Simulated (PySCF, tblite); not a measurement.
# Si₂H₆Se: metal-cation adducts, part 3 of 3

tblite 0.8.0 and PySCF 2.14.0. Atoms count from 0.

### 14 Relaxing the molecule with GFN2-xTB

This step treats H6NaSeSi2+, `[SiH3][Se][SiH3].[Na+]`.

What the job is given:

```
{"job": {"kind": "relax", "xc": "GFN2-xTB", "basis": "xTB"}, "charge": 1, "multiplicity": 1}
Si     1.594500     0.459200     0.419800
Se     0.381200     0.096100    -1.514500
Si    -1.536100    -0.489500    -0.430400
H      1.693000    -0.768900     1.214500
H      2.926100     0.918900     0.005300
H      0.912200     1.516900     1.248100
H     -1.352600    -1.665900     0.435200
H     -2.516000    -0.795800    -1.509500
H     -2.056300     0.642400     0.395100
Na     1.472700    -0.009700    -4.282700
```

The log of the run:

```text
step      E/eV     max force
  0    -261.36035    1.620
  1    -261.43007    1.061
  2    -261.49423    0.416
  3    -261.50855    0.419
  4    -261.55420    0.367
  5    -261.56387    0.337
  6    -261.57198    0.233
  7    -261.57515    0.231
  8    -261.57874    0.228
  9    -261.58362    0.256
 10    -261.58994    0.375
 11    -261.59691    0.405
 12    -261.60515    0.334
 13    -261.61390    0.311
 14    -261.61988    0.175
 15    -261.62215    0.049
 16    -261.62237    0.030
 17    -261.62248    0.034
 18    -261.62268    0.050
 19    -261.62301    0.063
 20    -261.62337    0.057
 21    -261.62360    0.040
 22    -261.62374    0.033
 23    -261.62387    0.032
 24    -261.62407    0.042
 25    -261.62433    0.062
 26    -261.62464    0.076
 27    -261.62503    0.081
 28    -261.62555    0.076
 29    -261.62613    0.071
 30    -261.62652    0.050
 31    -261.62666    0.025
 32    -261.62673    0.031
 33    -261.62682    0.036
 34    -261.62696    0.036
 35    -261.62711    0.039
 36    -261.62719    0.025
 37    -261.62723    0.014
 38    -261.62725    0.016
 39    -261.62727    0.017
 40    -261.62731    0.016
 41    -261.62734    0.015
 42    -261.62737    0.013
 43    -261.62738    0.006
```

Relaxation path: (not every step is listed)

```
step  energy from step 0 (eV)  largest force (eV/Å)
   0                   0.0000                1.6203
   1                  -0.0697                1.0610
   2                  -0.1339                0.4164
   3                  -0.1482                0.4189
   4                  -0.1938                0.3674
   5                  -0.2035                0.3369
   6                  -0.2116                0.2332
   7                  -0.2148                0.2314
   8                  -0.2184                0.2278
  11                  -0.2366                0.4049
  14                  -0.2595                0.1747
  17                  -0.2621                0.0337
  20                  -0.2630                0.0572
  23                  -0.2635                0.0318
  26                  -0.2643                0.0757
  29                  -0.2658                0.0712
  32                  -0.2664                0.0312
  35                  -0.2668                0.0391
  38                  -0.2669                0.0162
  39                  -0.2669                0.0172
  40                  -0.2670                0.0163
  41                  -0.2670                0.0150
  42                  -0.2670                0.0128
  43                  -0.2670                0.0064
```

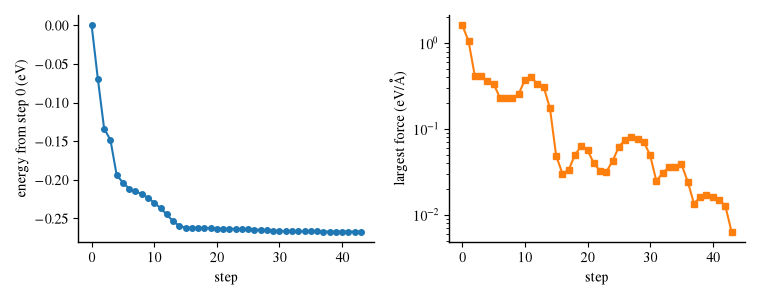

Energy and force, step by step.

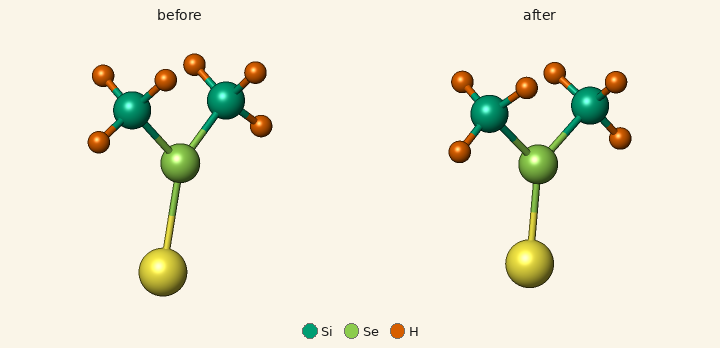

The geometry before (left) and after (right).

Distances of close pairs at the start and the end, largest changes first:

```
   bond  before (Å)  after (Å)  change (Å)
Se1–Na9       2.977      2.702      -0.275
Se1–Si2       2.279      2.338      +0.059
 Si0–H5       1.507      1.459      -0.048
 Si2–H8       1.494      1.459      -0.035
 Si2–H7       1.489      1.460      -0.029
Si0–Se1       2.312      2.337      +0.025
 Si2–H6       1.472      1.459      -0.013
 Si0–H4       1.468      1.460      -0.008
```

The final coordinates are the input of the step that follows.

### 15 Harmonic vibrations with GFN2-xTB

What the job is given:

```
{"job": {"kind": "ir", "xc": "GFN2-xTB", "basis": "xTB"}, "charge": 1, "multiplicity": 1}
Si     1.697473     0.501364     0.516560
Se     0.417206     0.053124    -1.387013
Si    -1.650386    -0.523105    -0.458904
H      1.730417    -0.783957     1.206645
H      2.948644     0.926873    -0.103927
H      0.930957     1.542041     1.193318
H     -1.333912    -1.692257     0.355244
H     -2.422460    -0.776267    -1.671886
H     -2.017297     0.669315     0.297775
Na     1.218138    -0.013506    -3.966958
```

The log of the run:

```text
mode    cm-1     km/mol
  1      24.6     21.61
  2      50.5     12.41
  3      53.3      0.82
  4      58.2      1.28
  5      91.3      0.00
  6     154.0     22.91
  7     311.7     68.84
  8     312.9     50.38
  9     503.2      0.05
 10     513.3     45.92
 11     518.3     23.51
 12     542.7      8.63
 13     693.3      0.09
 14     712.5    267.89
 15     717.4      5.82
 16     726.1     16.62
 17     730.9    753.74
 18     741.1    522.88
 19    2278.2    147.65
 20    2281.7      0.22
 21    2295.5     64.58
 22    2301.4      6.02
 23    2307.8    280.09
 24    2311.2    324.22
ZPE 126.991  H(298)-E 155.387  G(298)-E 33.483 kJ/mol  S 408.87 J/(mol K)
```

Which atoms move in the most intense modes:

```
cm⁻¹  km/mol                               atoms
 312    68.8                  Si2 57 %, Se1 31 %
 712   267.9                    H7 31 %, H4 30 %
 731   753.7  H4 17 %, H7 17 %, H3 16 %, H6 15 %
 741   522.9  H6 18 %, H8 18 %, H3 17 %, H5 17 %
2278   147.7                    H4 36 %, H7 36 %
2296    64.6           H6 28 %, H3 26 %, H7 14 %
2308   280.1  H3 38 %, H6 31 %, H4 12 %, H7 12 %
2311   324.2                    H5 45 %, H8 34 %
```

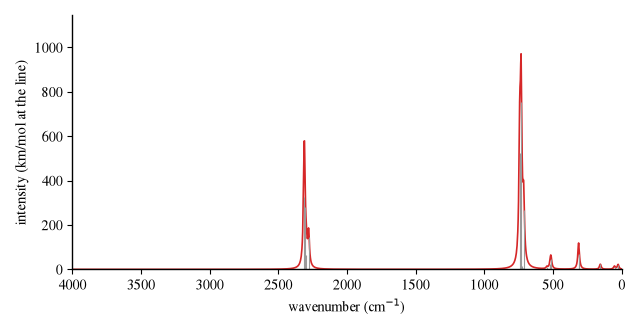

The infrared spectrum from these modes, unscaled. Lines are broadened to a width of 14 cm⁻¹ (Lorentzian).

### 16 Relaxing the molecule at PBE0-D3(BJ)/def2-SVP

This step treats H₆NaSeSi₂+, `[SiH3][Se][SiH3].[Na+]`.

The job, as its differences from that of step 15:

```diff
@@ -1,2 +1,2 @@
-{"job": {"kind": "ir", "xc": "GFN2-xTB", "basis": "xTB"}, "charge": 1, "multiplicity": 1}
+{"job": {"xc": "PBE0", "basis": "def2-SVP", "d3": "d3bj", "grid": 1, "kind": "geom"}, "charge": 1, "multiplicity": 1}
 Si     1.697473     0.501364     0.516560
```

The log of the run:

```text
step   0  E = -3145.12404846  max force = 0.020112
step   1  E = -3145.12890580  max force = 0.004522
step   2  E = -3145.12899295  max force = 0.001875
step   3  E = -3145.12982794  max force = 0.003324
step   4  E = -3145.13000493  max force = 0.002023
step   5  E = -3145.13041249  max force = 0.004579
step   6  E = -3145.13079060  max force = 0.003684
step   7  E = -3145.13089849  max force = 0.002591
step   8  E = -3145.13142207  max force = 0.005104
step   9  E = -3145.13103147  max force = 0.009918
step  10  E = -3145.13193484  max force = 0.007547
step  11  E = -3145.13239274  max force = 0.002394
step  12  E = -3145.13248693  max force = 0.001452
step  13  E = -3145.13259407  max force = 0.003155
step  14  E = -3145.13261768  max force = 0.003022
step  15  E = -3145.13278342  max force = 0.000590
step  16  E = -3145.13285520  max force = 0.000636
step  17  E = -3145.13304943  max force = 0.001946
step  18  E = -3145.13304064  max force = 0.001653
step  19  E = -3145.13302482  max force = 0.000590
step  20  E = -3145.13303228  max force = 0.000463
step  21  E = -3145.13304814  max force = 0.000362
optimisation converged
```

Wall time 2.1 min (1 thread of Arm Neoverse V1, shared host).

Step by step: (the energy doesn't fall at every step)

```
step  energy from step 0 (eV)  largest force component (eV/Å)
   0                   0.0000                          1.0342
   1                  -0.1322                          0.2325
   2                  -0.1345                          0.0964
   3                  -0.1573                          0.1709
   4                  -0.1621                          0.1040
   5                  -0.1732                          0.2355
   6                  -0.1835                          0.1894
   7                  -0.1864                          0.1332
   8                  -0.2006                          0.2625
   9                  -0.1900                          0.5100
  10                  -0.2146                          0.3881
  11                  -0.2271                          0.1231
  12                  -0.2296                          0.0747
  13                  -0.2325                          0.1622
  14                  -0.2332                          0.1554
  15                  -0.2377                          0.0303
  16                  -0.2396                          0.0327
  17                  -0.2449                          0.1001
  18                  -0.2447                          0.0850
  19                  -0.2443                          0.0303
  20                  -0.2445                          0.0238
  21                  -0.2449                          0.0186
```

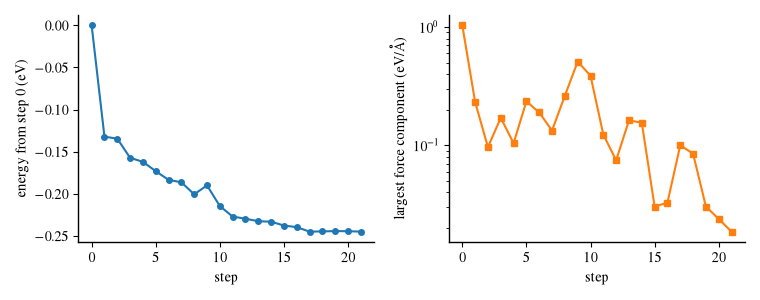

Energy and force, step by step.

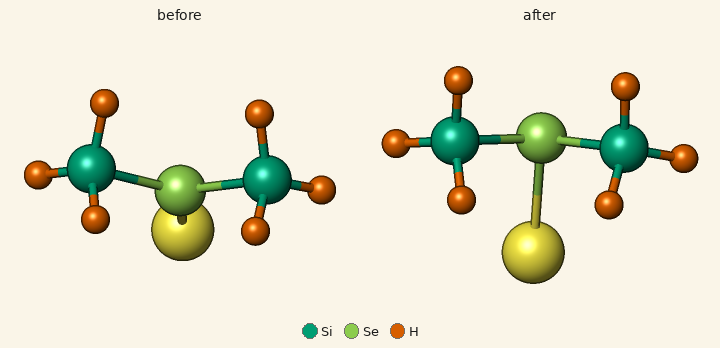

Before and after, at one scale.

Close pairs (by a distance rule), those that changed most:

```
   bond  before (Å)  after (Å)  change (Å)
Se1–Na9       2.702      2.827      +0.124
 Si2–H6       1.459      1.489      +0.030
 Si0–H3       1.459      1.489      +0.030
 Si2–H7       1.460      1.487      +0.027
 Si0–H5       1.459      1.485      +0.026
 Si2–H8       1.459      1.485      +0.026
 Si0–H4       1.460      1.486      +0.026
Se1–Si2       2.338      2.330      -0.009
```

The end geometry stands in the next job.

```
                         at the end point                value
rotational constants (GHz, main isotopes)  2.053, 1.681, 1.121
```

### 17 Single point (H₆NaSeSi₂+): wB97X-D3(BJ)/def2-TZVP

Geometry: PBE0-D3(BJ)/def2-SVP.

What the job is given:

```
{"job": {"kind": "sp", "xc": "wB97X", "basis": "def2-TZVP", "d3": "d3bj", "grid": 2}, "charge": 1, "multiplicity": 1}
Si     1.624782     0.648704     0.386099
Se     0.270197     0.641926    -1.509915
Si    -1.571860    -0.401288    -0.537043
H      1.657323    -0.733198     0.939721
H      2.958167     1.083023    -0.105893
H      1.019673     1.610210     1.342848
H     -1.113918    -1.669869     0.095079
H     -2.499354    -0.658492    -1.670624
H     -2.134456     0.538620     0.466048
Na     1.308149    -1.157876    -3.426538
```

The log of the run:

```text
coarse grid: 41104 points
cycle   1  E = -3146.2939649574  dE = -9.098e-01  |g| = 3.909e-01  |ddm| = 2.332e+00
cycle   2  E = -3146.3252032369  dE = -3.124e-02  |g| = 2.146e-01  |ddm| = 4.388e-01
cycle   3  E = -3146.3322377780  dE = -7.035e-03  |g| = 2.418e-02  |ddm| = 1.494e-01
cycle   4  E = -3146.3325482614  dE = -3.105e-04  |g| = 7.010e-03  |ddm| = 4.108e-02
cycle   5  E = -3146.3325668576  dE = -1.860e-05  |g| = 3.052e-03  |ddm| = 9.359e-03
cycle   6  E = -3146.3325686472  dE = -1.790e-06  |g| = 6.508e-04  |ddm| = 2.580e-03
final grid: 80472 points
cycle   7  E = -3146.3324984663  dE = -2.839e-07  |g| = 4.728e-04  |ddm| = 1.595e-03
cycle   8  E = -3146.3324985059  dE = -3.960e-08  |g| = 3.697e-04  |ddm| = 5.410e-04
cycle   9  E = -3146.3324985226  dE = -1.672e-08  |g| = 4.781e-05  |ddm| = 2.097e-04
cycle  10  E = -3146.3324985250  dE = -2.385e-09  |g| = 1.849e-05  |ddm| = 1.217e-04
converged SCF energy = -3146.3324985250
```

Wall time 11 s (1 thread of Arm Neoverse V1, shared host); peak memory 0.83 GiB.

### 18 Metal-cation adducts: wB97X-D3(BJ)/def2-TZVP

This step combines the energies above: geometries from PBE0-D3(BJ)/def2-SVP, zero-point and thermal terms from GFN2-xTB.

What the job is given:

```
{"job": {"kind": "mc", "partners": ["Cu+", "K+", "Na+"], "geom": {"xc": "PBE0", "basis": "def2-SVP", "d3": "d3bj", "grid": 1}, "level": {"xc": "wB97X", "basis": "def2-TZVP", "d3": "d3bj"}}, "charge": 0, "multiplicity": 1}
Si     1.578281     0.465332     0.425100
Se     0.391929     0.087400    -1.491476
Si    -1.553518    -0.481881    -0.433557
H      1.695485    -0.783543     1.235057
H      2.929365     0.922725    -0.006051
H      0.923189     1.518638     1.256853
H     -1.353040    -1.671717     0.446162
H     -2.527449    -0.804835    -1.514524
H     -2.065312     0.649206     0.396365
```

Output (the driver's rows laid out field by field):

```text
metal-cation adducts, wB97X-D3(BJ)/def2-TZVP // PBE0-D3(BJ)/def2-SVP

row 1
  formula                 CuH6SeSi2
  charge                  1
  multiplicity            1
  smiles                  [SiH3][Se][SiH3].[Cu+]
  kept                    yes
  pieces                  1
  point_group             Cs
  partner                 Cu+
  start_atom              1
  bound_to                1 Se 2.302
  nearest                 1 Se 2.302
  parent_bonds_kept       yes
  electronic              250.27
  enthalpy                250.55
  free_energy             221.41
  partner_charge          0.676

row 2
  formula                 H6KSeSi2
  charge                  1
  multiplicity            1
  smiles                  [SiH3][Se][SiH3].[K+]
  kept                    yes
  pieces                  1
  point_group             C1
  partner                 K+
  start_atom              1
  bound_to                1 Se 3.202
  nearest                 1 Se 3.202
  parent_bonds_kept       yes
  electronic              65.86
  enthalpy                66.31
  free_energy             41.81

row 3
  formula                 H6NaSeSi2
  charge                  1
  multiplicity            1
  smiles                  [SiH3][Se][SiH3].[Na+]
  kept                    yes
  pieces                  1
  point_group             C1
  partner                 Na+
  start_atom              1
  bound_to                1 Se 2.827
  nearest                 1 Se 2.827
  parent_bonds_kept       yes
  electronic              101.87
  enthalpy                102.43
  free_energy             76.61
  partner_charge          0.888
```

It took 6.4 min on 1 thread of Arm Neoverse V1, shared host.

Some single points behind these values are not shown above.

Energy given off on binding (kJ/mol, gas phase, 298 K for the thermal columns):

```
partner  nearest atom  electronic  enthalpy  free energy
    Cu+   Se1, 2.30 Å       250.3     250.6        221.4
     K+   Se1, 3.20 Å        65.9      66.3         41.8
    Na+   Se1, 2.83 Å       101.9     102.4         76.6
```

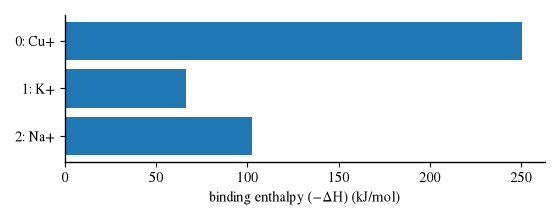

Energy given off on binding, as enthalpies.

### 19 Summary of results

This closing draws on all 3 parts.

| quantity | value |
| --- | --- |
| strongest single infrared mode (GFN2-xTB) | 764 cm⁻¹, 606 km/mol |
| zero-point energy (GFN2-xTB) | 30.6 kcal/mol |
| point group | C2 |
| rotational constants (main isotopes) | 5.26, 2.60, 1.81 GHz |
| binding enthalpy (−ΔH), Cu+ (wB97X-D3(BJ)/def2-TZVP) | 250.6 kJ/mol |
| binding enthalpy (−ΔH), K+ (wB97X-D3(BJ)/def2-TZVP) | 66.3 kJ/mol |
| binding enthalpy (−ΔH), Na+ (wB97X-D3(BJ)/def2-TZVP) | 102.4 kJ/mol |

**Reading.** The lowest mode is imaginary (53i cm⁻¹), so the xTB geometry is not a minimum. The strongest single mode, at 764 cm⁻¹, is spread over several atoms, H8, H3, H7, H4 among them. GFN2-xTB is a fitted tight-binding method: band positions and strengths are rough. Its intensities can rank the bands wrongly. Over 16 steps the energy fell by 0.204 eV; of the close pairs, Si2–H8 changed most, 1.457 to 1.493 Å (PBE0/def2-SVP). No frequency check was run at this level, so the end point may be a saddle. Steps that list no spin-orbit terms leave them out, which matters at and beside the heavy atoms. At wB97X-D3(BJ)/def2-TZVP the binding enthalpy (−ΔH) runs from 66.3 kJ/mol (K+) to 250.6 kJ/mol (Cu+).
